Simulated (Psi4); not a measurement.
**BF: single-point calculation**

BF (13768-60-0), SMILES [B]F, computed with M06-2X/6-31G*, RKS (Psi4 1.11).

The geometry comes from this level: PBE0-D4/def2-TZVP.

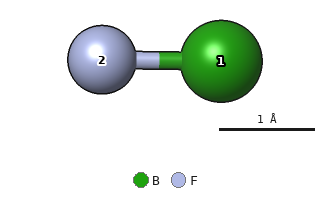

Figure 1. The structure (ball-and-stick view, seen on its broad side; atoms are numbered from 1 in the order of the input).

**Key numbers**

| quantity | value |
| --- | --- |
| outcome | converged |
| total energy | −124.612787 hartree |
| basis functions | 28 |
| HOMO | −8.67 eV |
| LUMO | 0.76 eV |
| dipole moment | 0.96 D |
| hardware | 1 thread of AMD EPYC (Zen 5), 16 GiB of memory available, shared host |
| wall time | 1.4 s |
| peak memory | 0.28 GiB |

**The input (calc.py)**
```python
import psi4

psi4.set_memory(1600000000)
psi4.set_num_threads(1)
psi4.set_output_file('psi4.out', False)

geom = psi4.geometry("""
0 1
B      0.000000     0.000000    -0.009350
F      0.000000     0.000000     1.253740
symmetry c1
""")

options = {'basis': '6-31G*', 'puream': True, 'scf_type': 'pk', 'dft_radial_points': 75, 'dft_spherical_points': 302}
psi4.set_options(options)

E, wfn = psi4.energy('m06-2x', molecule=geom, return_wfn=True)
print('E =', round(E, 9))
```

Run as:
```bash
python calc.py
```

**The program's output**
```
Psi4 1.11 release

   => Loading Basis Set <=

    Name: 6-31G*
    Role: ORBITAL
    Keyword: BASIS

         ---------------------------------------------------------
                                   SCF
                              RKS Reference
                        1 Threads,   1525 MiB Core
         ---------------------------------------------------------

  ==> Geometry <==

    Molecular point group: c1
    Full point group: C_inf_v

    Geometry (in Angstrom), charge = 0, multiplicity = 1:

       Center              X                  Y                   Z               Mass
    ------------   -----------------  -----------------  -----------------  -----------------
         B            0.000000000000     0.000000000000    -0.799684288877    11.009305360000
         F            0.000000000000     0.000000000000     0.463405711123    18.998403162730

  Running in c1 symmetry.

  Rotational constants: A = ************  B =      1.51595  C =      1.51595 [cm^-1]
  Rotational constants: A = ************  B =  45446.91637  C =  45446.91637 [MHz]
  Nuclear repulsion =   18.852951476260600

  Charge       = 0
  Multiplicity = 1
  Electrons    = 14
  Nalpha       = 7
  Nbeta        = 7

  ==> Algorithm <==

  SCF Algorithm Type is PK.
  DIIS enabled.
  MOM disabled.
  Fractional occupation disabled.
  Guess Type is SAD.
  Energy threshold   = 1.00e-06
  Density threshold  = 1.00e-06
  Integral threshold = 1.00e-12

  ==> Primary Basis <==

  Basis Set: 6-31G*
    Blend: 6-31G*
    Number of shells: 12
    Number of basis functions: 28
    Number of Cartesian functions: 30
    Spherical Harmonics?: true
    Max angular momentum: 2

  ==> DFT Potential <==

   => LibXC <=

    Version 7.1.2

   => Composite Functional: M06-2X <=

    Deriv               =              1
    GGA                 =           TRUE
    Meta                =           TRUE

    Exchange Hybrid     =           TRUE
    MP2 Hybrid          =          FALSE

   => Exchange Functionals <=

    1.0000   XC_HYB_MGGA_X_M06_2X

   => Exact (HF) Exchange <=

    0.5400               HF

   => Correlation Functionals <=

    1.0000   XC_MGGA_C_M06_2X

   => LibXC Density Thresholds  <==

    XC_MGGA_C_M06_2X:  1.00E-12
    XC_HYB_MGGA_X_M06_2X:  1.00E-15

   => Molecular Quadrature <=

    Radial Scheme          =       TREUTLER
    Pruning Scheme         =           NONE
    Nuclear Scheme         =       TREUTLER

    Blocking Scheme        =         OCTREE
    BS radius alpha        =              1
    Pruning alpha          =              1
    Radial Points          =             75
    Spherical Points       =            302
    Total Points           =          42956
    Total Blocks           =            383
    Max Points             =            256
    Max Functions          =             28
    Weights Tolerance      =       1.00E-15

  ==> Integral Setup <==

  Using in-core PK algorithm.
   Calculation information:
      Number of atoms:                   2
      Number of AO shells:              12
      Number of primitives:             30
      Number of atomic orbitals:        30
      Number of basis functions:        28

      Integral cutoff                 1.00e-12
      Number of threads:                 1

  Performing in-core PK
  Using 165242 doubles for integral storage.
  We computed 3081 shell quartets total.
  Whereas there are 3081 unique shell quartets.

  ==> DiskJK: Disk-Based J/K Matrices <==

    J tasked:                  Yes
    K tasked:                  Yes
    wK tasked:                  No
    Memory [MiB]:             1058
    Schwarz Cutoff:          1E-12

  Cached 100.0% of DFT collocation blocks in 0.084 [GiB].

  Minimum eigenvalue in the overlap matrix is 2.5611455420E-02.
  Reciprocal condition number of the overlap matrix is 8.2578652507E-03.
    Using symmetric orthogonalization.

  ==> Pre-Iterations <==

  SCF Guess: Superposition of Atomic Densities via on-the-fly atomic UHF (no occupation information).

   -------------------------
    Irrep   Nso     Nmo
   -------------------------
     A         28      28
   -------------------------
    Total      28      28
   -------------------------

  ==> Iterations <==

                        Total Energy        Delta E     RMS |[F,P]|

   @RKS iter SAD:  -124.11506042113210   -1.24115e+02   0.00000e+00
   @RKS iter   1:  -124.60114375697145   -4.86083e-01   6.60019e-03 ADIIS/DIIS
   @RKS iter   2:  -124.60151221393268   -3.68457e-04   6.95996e-03 ADIIS/DIIS
   @RKS iter   3:  -124.61266956414595   -1.11574e-02   6.00549e-04 ADIIS/DIIS
   @RKS iter   4:  -124.61278510108487   -1.15537e-04   7.71759e-05 DIIS
   @RKS iter   5:  -124.61278734812871   -2.24704e-06   9.57055e-06 DIIS
   @RKS iter   6:  -124.61278738746127   -3.93326e-08   2.54096e-06 DIIS
   @RKS iter   7:  -124.61278738989736   -2.43610e-09   2.27702e-07 DIIS
  Energy and wave function converged.

  ==> Post-Iterations <==

   Electrons on quadrature grid:
      Ntotal   =   14.0000003500 ; deviation = 3.500e-07

    Orbital Energies [Eh]
    ---------------------

    Doubly Occupied:

       1A    -25.323586     2A     -7.126019     3A     -1.424628
       4A     -0.701052     5A     -0.603729     6A     -0.603729
       7A     -0.318660

    Virtual:

       8A      0.028039     9A      0.028039    10A      0.207077
      11A      0.457280    12A      0.457280    13A      0.496167
      14A      0.663783    15A      1.201863    16A      1.246116
      17A      1.246116    18A      1.246340    19A      1.246352
      20A      1.389112    21A      1.389112    22A      1.842398
      23A      1.902312    24A      1.902338    25A      1.904435
      26A      2.402527    27A      2.402527    28A      3.301237

    Final Occupation by Irrep:
              A
    DOCC [     7 ]
    NA   [     7 ]
    NB   [     7 ]

  @RKS Final Energy:  -124.61278738989736

   => Energetics <=

    Nuclear Repulsion Energy =             18.8529514762605999
    One-Electron Energy =                -208.9979868332665092
    Two-Electron Energy =                  72.4508375299569138
    DFT Exchange-Correlation Energy =      -6.9185895628483856
    Empirical Dispersion Energy =           0.0000000000000000
    VV10 Nonlocal Energy =                  0.0000000000000000
    Total Energy =                       -124.6127873898973633

Computation Completed

Properties will be evaluated at   0.000000,   0.000000,   0.000000 [a0]

Properties computed using the SCF density matrix

 Multipole Moments:

 ------------------------------------------------------------------------------------
     Multipole            Electronic (a.u.)      Nuclear  (a.u.)        Total (a.u.)
 ------------------------------------------------------------------------------------

 L = 1.  Multiply by 2.5417464519 to convert [e a0] to [Debye]
 Dipole X            :          0.0000000            0.0000000            0.0000000
 Dipole Y            :          0.0000000            0.0000000            0.0000000
 Dipole Z            :          0.0531811            0.3254674            0.3786485
 Magnitude           :                                                    0.3786485

 ------------------------------------------------------------------------------------

	total time  =          1 seconds =       0.02 minutes
```

**Standard output**
```
E = -124.61278739
```

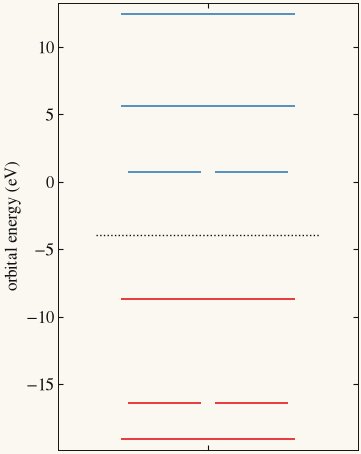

Figure 2. Orbital energies near the frontier; the dotted line parts filled from empty levels, and levels within 0.02 eV of each other stand side by side. Highest filled −8.67 eV, lowest empty 0.76 eV, 9.43 eV apart.
